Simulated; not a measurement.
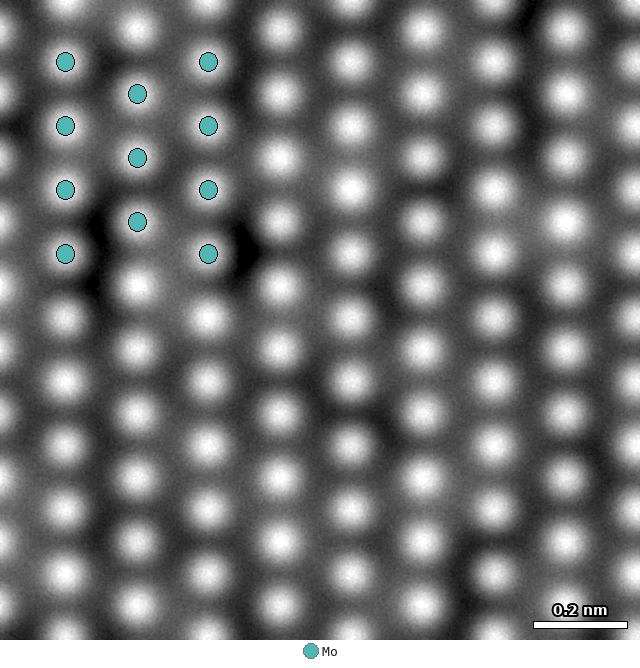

Dark-field STEM-like image of Mo (Im-3m, No. 229) along [210]. Simulation: incoherent imaging, intensity Z^1.8 per atom, probe width 0.67 Å, thin sample. The display is stretched by a gamma of 0.65; percentages refer to the linear signal. Shot noise and the speckle of an amorphous layer were added. Atomic positions: the input geometry of an electronic-structure calculation (not necessarily at equilibrium).

Coloured dots in one corner mark the columns of the model.

Q: What can be read from this image?

A: The columns repeat on a centred rectangular net of 1.40 × 3.13 Å (plane group c2mm). All columns are alike (Mo). The shortest distance between visible columns is 1.40 Å in projection. Along the beam the structure repeats every 7.00 Å (by the cell; the image doesn't show it).

Run time: the PBEsol single point behind this took 2.9 s on 4 threads (processor not recorded). The program was a development build.
